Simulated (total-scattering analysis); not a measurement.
# From S(Q) to G(r): range and window, shown on amorphous Ni₃₁Al₆₉

Amorphous Ni₃₁Al₆₉ at 300 K, in a periodic box of 500 atoms; classical molecular dynamics, EAM Ni-Al-H potential (Angelo, Moody and Baskes, Modell. Simul. Mater. Sci. Eng. 3, 289 (1995)). The density is 4.16 g/cm³. All curves are averages over 8.0 ps. How it was made: 500 atoms placed at random at 3.62 g/cm³, melted at 2330 K for 8 ps, cooled at 500 K/ps. So fast a quench leaves no time for crystals.

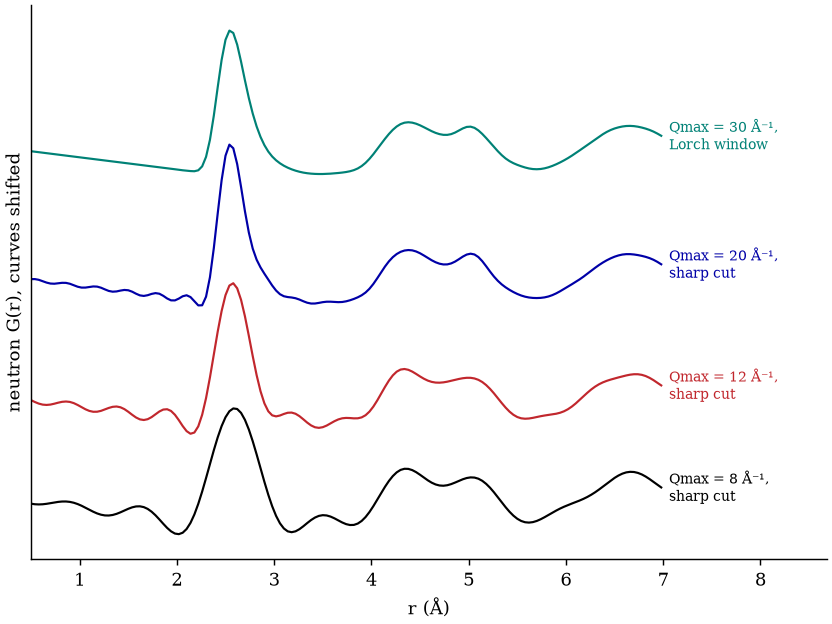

G(r) is the sine transform of Q(S(Q) − 1), and S(Q) is only known up to some Qmax. With a sharp cut and a larger Qmax narrow peaks get sharper: the one at 2.54 Å rises from 6.1 Å⁻² at 8 Å⁻¹ to 9.1 Å⁻² at 20 Å⁻¹.

Values given without a source come from calculations.

Run time: 7.6 s on 1 thread of Arm Neoverse V2, shared host (LAMMPS, dynamics of 13612 steps in all, Al69Ni31, 500 atoms).
